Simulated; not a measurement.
# Lithium, diamond: HSE06 at the PBE geometry

How do the levels change when part of the exchange is made exact, and what does it cost? Spin polarisation is left out. The geometry was relaxed under PBE beforehand and is kept. Exact exchange is dear, so the k-mesh is coarse, and PBE is run on the same mesh for comparison.

Computed with an electronic-structure code (DFT, plane waves (420 eV) with PBE-made PAW files, scalar-relativistic; functionals as named at each step, unless a step says otherwise).

**1. The structure to begin with**

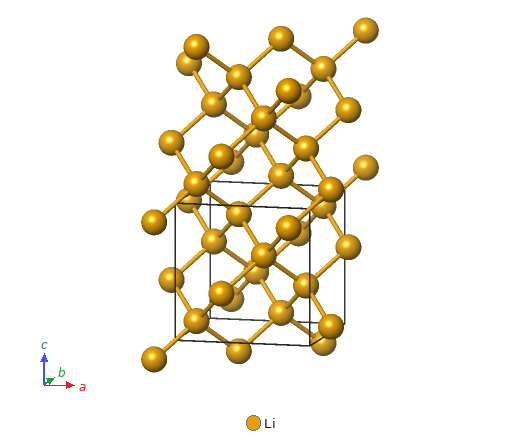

The structure, seen slightly off an axis (lithium amber). 1×1×2 conventional cells are drawn; the run uses a primitive one. Any atoms on the faces are drawn again on the opposite ones, and bonded neighbours outside are added.

Coordinates:

```
CELL_PARAMETERS angstrom
0.00000 2.95486 2.95486
2.95486 0.00000 2.95486
2.95486 2.95486 0.00000
ATOMIC_POSITIONS crystal
Li 0.12500 0.12500 0.12500
Li 0.87500 0.87500 0.87500
```

**2. PBE, coarse mesh**

The run with PBE.

File input.yaml:

```yaml
crystal:
  lattice:
    - [0.0, 2.9548570707, 2.9548570707]
    - [2.9548570707, 0.0, 2.9548570707]
    - [2.9548570707, 2.9548570707, 0.0]
  atoms:
    - { symbol: Li, position: [0.125, 0.125, 0.125] }
    - { symbol: Li, position: [0.875, 0.875, 0.875] }
hamiltonian:
  xc: pbe
  pseudopotentials:
    kind: paw
    paw:
      Li: "pseudopotentials/Li.paw"
basis:
  ecutwfc: 420
  fft_grid_basis: typed
kpoints:
  mp_grid: { grid: [5, 5, 5], shift: [0, 0, 0] }
magnetization:
  spin_polarized: false
scf:
  occupations: { method: fermi_dirac, width: 0.1 }
output:
  write_density: true
  write_potential: true
  elf: true
  volumetric_format: npy
```

Run with:

```sh
> dft run input.yaml --threads 4 --pin off --max-ram 8192MiB --backend cpu --events-out ev --progress --plain --runs-dir out
```

Standard output, shortened:

```text
Warning: RAYON_NUM_THREADS=4 ignored (pool sized by the plan → 4); use --threads N
[...]
Pseudopotentials: kind: paw
Pseudopotential: Li, paw, valence charge 3, recommended cutoff 420 eV (normal), <dir>
Functional definition: PBE
[...]
Crystal: 2 atoms, lattice volume = 51.599 Å³
Basis set: ecut = 420 eV, 965 PW (Γ)
Bands: 7, of which v1, the nominal top of the filled ones, is band 3 counted from 1 (2 counted from 0)
Symmetry: 48 space group operations
Space group: Fd-3m (ITA 227), of the structure as read, at distance tolerance 3.7e-5 Å
k-points: 10 of 125
[...]
SCF iter   1: F=—  HF=-408.353747 eV  |F-HF|=—  |Δ(HF+E_count)|=         —  Δρ=1.23e-3  dr2=8.03e-4  ethr=1.77e-3  ⟨swp⟩=4.2  Hψ=490  notcnv=0
[...]
SCF iter   6: F=-408.353942 eV  HF=-408.353942 eV  |F-HF|=1.71e-13  |Δ(HF+E_count)|=  7.10e-11  Δρ=2.39e-8  dr2=1.93e-13  ethr=1.00e-12  ⟨swp⟩=1.0  Hψ=203  notcnv=0
[...]
SCF converged after 6 iterations
Free energy (F): -408.353942 eV
[...]
E sigma→0 (E₀):  -408.334311 eV
Entropy (-TS):   -0.039261 eV (-19.631 meV/atom)
Fermi energy:    0.519942 eV
[...]
--- Band table (eV; the first three rows and the last of 10) ---
  k-point 0: bands = ["-47.2600", "-47.1851", "-2.8700", "6.0228", "6.0228", "6.0228", "7.1369"]
[...]
```

It took 0.24 s on 4 threads of Arm Neoverse V1, shared host; peak memory 0.25 GiB.

Axes a, b and c in the maps are those of this run's conventional cell (a, b, c = 5.910, 5.910, 5.910 Å).

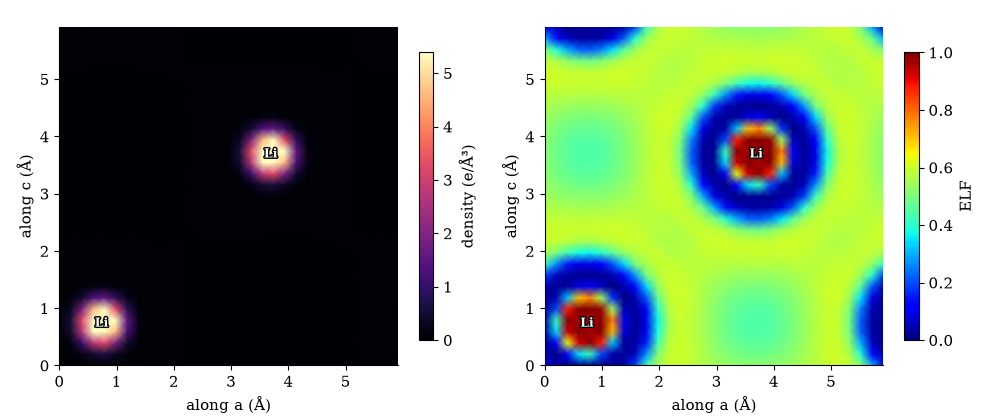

Density (left) and ELF (right) in a lattice plane of the grid's cell (edges 5.91 and 5.91 Å, at 0.125 of the third edge), which holds Li. Only atoms in the plane are labelled; the density scale stops at 5.39 e/Å³. Both are smooth fields of the valence electrons: close to the nuclei they are not physical.

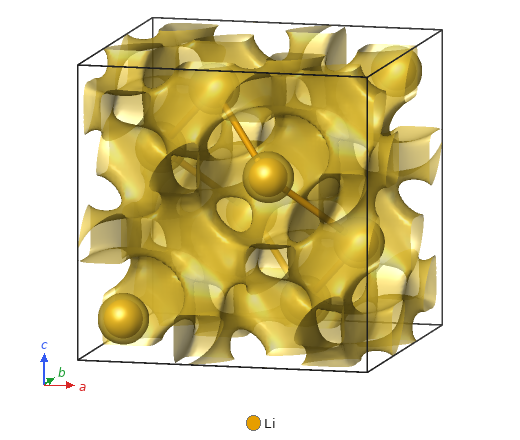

Surface of ELF = 0.55, drawn in one cell.

Maxima of ELF outside the ion cores: 0.61 between the atoms, 1.6 Å from Li.

**3. HSE06, coarse mesh**

The run with HSE06.

Changes to input.yaml since step 2:

```diff
@@ -9,3 +9,3 @@
 hamiltonian:
-  xc: pbe
+  xc: hse06
   pseudopotentials:
@@ -23,6 +23 @@
   occupations: { method: fermi_dirac, width: 0.1 }
-output:
-  write_density: true
-  write_potential: true
-  elf: true
-  volumetric_format: npy
```

Run with:

```sh
> dft run input.yaml --threads 4 --pin off --max-ram 8192MiB --backend cpu --events-out ev --progress --plain --runs-dir out
```

Standard output, shortened:

```text
Warning: RAYON_NUM_THREADS=4 ignored (pool sized by the plan → 4); use --threads N
[...]
Pseudopotentials: kind: paw
Pseudopotential: Li, paw, valence charge 3, recommended cutoff 420 eV (normal), <dir>
Functional definition: HSE06
[...]
Crystal: 2 atoms, lattice volume = 51.599 Å³
Basis set: ecut = 420 eV, 965 PW (Γ)
Bands: 7, of which v1, the nominal top of the filled ones, is band 3 counted from 1 (2 counted from 0)
Symmetry: 48 space group operations
Space group: Fd-3m (ITA 227), of the structure as read, at distance tolerance 3.7e-5 Å
k-points: 10 of 125
[...]
SCF iter   1: F=—  HF=-408.353626 eV  |F-HF|=—  |Δ(HF+E_count)|=         —  Δρ=1.23e-3  dr2=8.00e-4  ethr=1.77e-3  ⟨swp⟩=8.4  Hψ=380  notcnv=0
[...]
Frozen-core exchange: fock
[...]
SCF 2 stopped early in 5 iterations: F = -408.455629 eV  dr2 = 2.64e-7
hybrid outer 1: dexx = +7.149e-4 eV, tail = 2.81e-6 eV
[...]
Frozen-core exchange: fock
[...]
SCF iter   2: F=-408.455647 eV  HF=-408.455647 eV  |F-HF|=2.57e-9  |Δ(HF+E_count)|=   1.24e-7  Δρ=1.96e-6  dr2=3.20e-8  ethr=4.78e-11  ⟨swp⟩=2.5  Hψ=279  notcnv=0  defer=1
[...]
hybrid outer 2: dexx = +1.462e-7 eV, tail = 7.11e-8 eV, Δε = 1.10e-3 eV (about 1.83e-4 eV left of the loop's levels)
hybrid SCF converged: 2 outer / 7 inner (+5 warm-up), last move |dexx| = 1.46e-7 eV, tail = 7.11e-8 eV
Stability not checked: this state was not tested for a lower state beside it, because the functional holds exact exchange (a hybrid, or Hartree-Fock), whose exchange loop this test does not read (fock_operator; see scf.lower_state_search)
Free energy (F): -408.455647 eV
Frozen-core exchange: fock
[...]
E sigma→0 (E₀):  -408.436665 eV
Entropy (-TS):   -0.037964 eV (-18.982 meV/atom)
Fermi energy:    0.604699 eV
[...]
--- Band table (eV; the first three rows and the last of 10) ---
  k-point 0: bands = ["-50.9635", "-50.8911", "-3.5510", "6.6756", "6.6756"]
[...]
  guard bands above this table: 2 of the run's 7 bands. The solve was not asked for them (output.publish_guard_bands: true or output.eigenvalues: true publishes all)
```

Wall time 2.2 s (4 threads of Arm Neoverse V1, shared host); peak memory 0.65 GiB.

**4. Side by side**

```csv
functional,gap on the mesh,Fermi energy (eV),SCF cycles,exchange loops,CPU time
PBE,none (levels filled in part),0.520,6,-,0.53 s
HSE06,none (levels filled in part),0.605,12,2,7.1 s
```

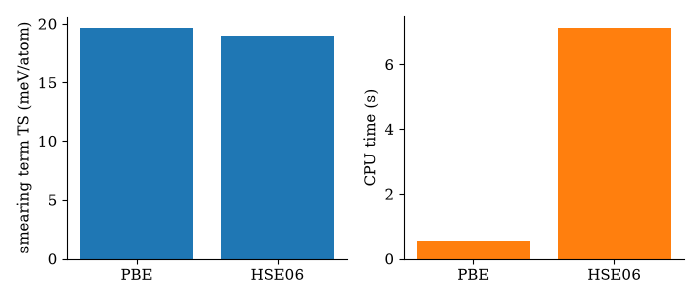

Smearing term and CPU time by functional.

**5. Summary of results**

```
                         quantity                         value
                         PBE: gap  none (levels filled in part)
                       HSE06: gap  none (levels filled in part)
HSE06: SCF cycles, exchange loops                         12, 2
 HSE06: CPU time over that of PBE                            13
           HSE06: relative to bcc                 +514 meV/atom
```

In words: Both PBE and HSE06 leave levels filled in part. HSE06 cost 13 times the CPU time of PBE. The exchange operator of HSE06 was renewed in 2 outer loops. The dense-mesh value adds -5.1 meV/atom, the change that PBE shows between the coarse mesh and its own dense run (not shown). Under HSE06 it lies 514 meV/atom above bcc (computed apart in the same way); on such meshes a few tens of meV are uncertain for metals. The total energies in the logs cannot be compared from one functional to another.
